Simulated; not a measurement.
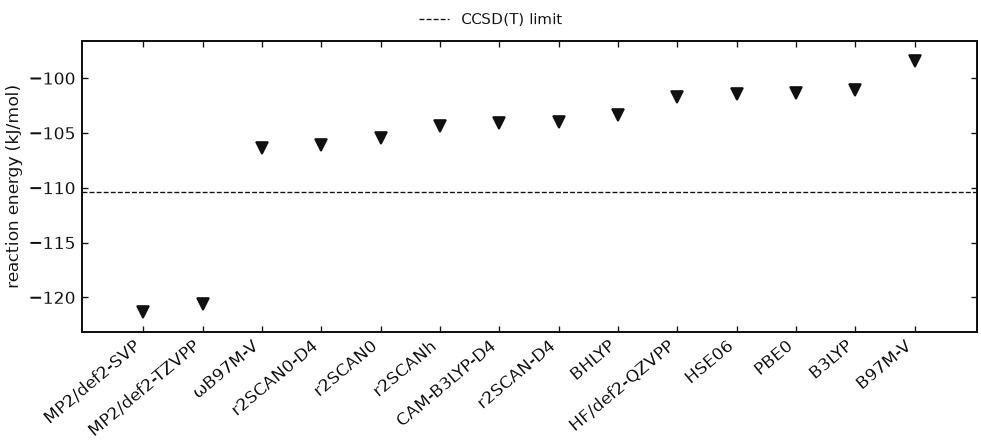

Electronic reaction energy of B₂SiH₅F (B[SiH](B)F) + Si₂H₆Se ([SiH3][SiH2][SeH]) → BSi₂H₇Se (B[Se][SiH2][SiH3]) + BSiH₄F (B[SiH2]F) (SMILES in brackets) at several levels (functionals in def2-TZVPP unless a basis is named), isolated molecules at PBE0-D4 triple-zeta geometries, minima by their frequencies, no zero-point or thermal terms. The line is frozen-core CCSD(T) at the basis limit (MP2 extrapolated from triple and quadruple zeta, plus CCSD(T) less MP2 in a smaller set). No dispersion term is added to r2SCAN0, r2SCANh, BHLYP, HSE06, PBE0 and B3LYP. The distance of MP2/def2-SVP and MP2/def2-TZVPP to the limit includes basis error.

Question: What range do the values span, the line included?

Answer: From −121.3 kJ/mol (MP2/def2-SVP) to −98.5 kJ/mol (B97M-V).

Question: Which level comes closest to the line (CCSD(T) limit), and which misses most?

Answer: Closest ωB97M-V (−106.4 kJ/mol), against −110.4 kJ/mol; farthest B97M-V (−98.5 kJ/mol).

Caveats: no scalar relativity up to krypton; outer-core shells are correlated without core-valence functions, which makes the correlated values less sure; one conformer of each flexible molecule.
